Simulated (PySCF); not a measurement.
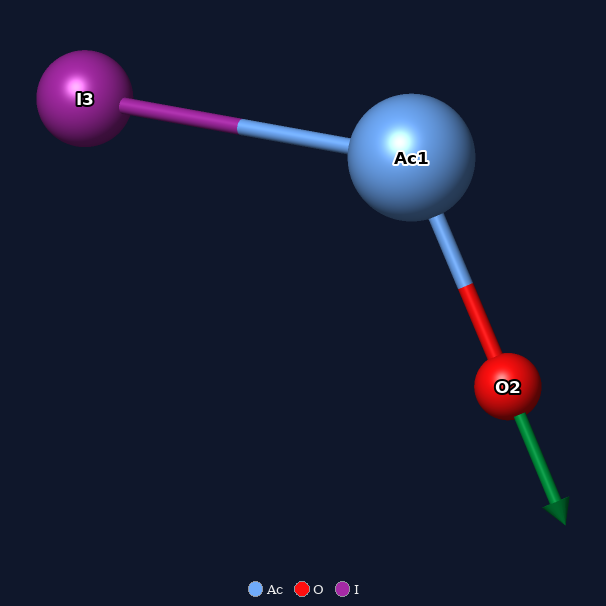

The arrows show one normal mode. The species is neutral and a spin singlet. Harmonic vibrations computed with RKS-based B3LYP, Ac Stuttgart RSC 1997 with ECP60, O def2-SVP, I def2-SVP with ECP28; scalar-relativistic core potentials; density fitting (PySCF 2.14.0) at a stationary point of the same level.

> What kind of motion is it?

Mostly Ac–O stretching.

> At what wavenumber does it lie?

767 cm⁻¹, symmetry a' in Cs, infrared intensity 204 km/mol; it is mode 3 of 3 counted from the lowest.

The search tried a few shapes and spins; others may lie lower.

Run time: the PySCF run behind this (3 atoms in its input) took 2 min on 4 threads (processor not recorded).
